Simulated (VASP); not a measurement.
# Bands of Pb(111), strained along high-symmetry lines

Pb(111), strained as a slab 8 Å thick; a = 3.585 Å in the plane. The plot shows bands taken from a PBE calculation by VASP (a plane-wave cutoff of 300 eV and 12 × 12 × 1 k-points). Dots are the computed points. Zero is the Fermi level.

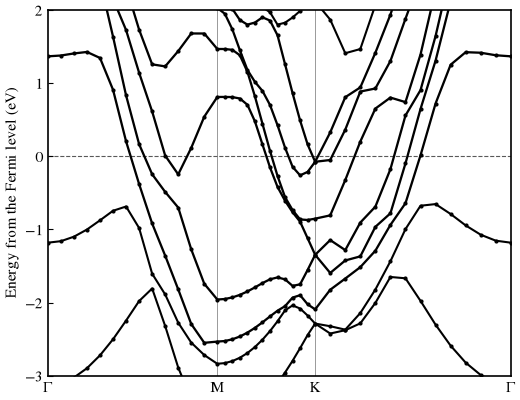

There is no gap: six bands pass through the Fermi level on the path. The lowest of them runs from −2.55 eV between M and Γ (about 8 % of the way from M) to 1.43 eV between Γ and M (about 23 % of the way from Γ). Another, higher up, runs from −1.96 eV at M to 3.25 eV between Γ and K (about 15 % of the way from Γ). Spin–orbit coupling is left out.

The run (VASP, SCF, bands and DOS, PBE+D3(BJ), Pb, 4 atoms, k-mesh 12×12×1, cutoff 300 eV) took 33 s on 2 MPI ranks of Intel Xeon Platinum 8259CL at 2.50GHz (Skylake/Cascade Lake), shared host.
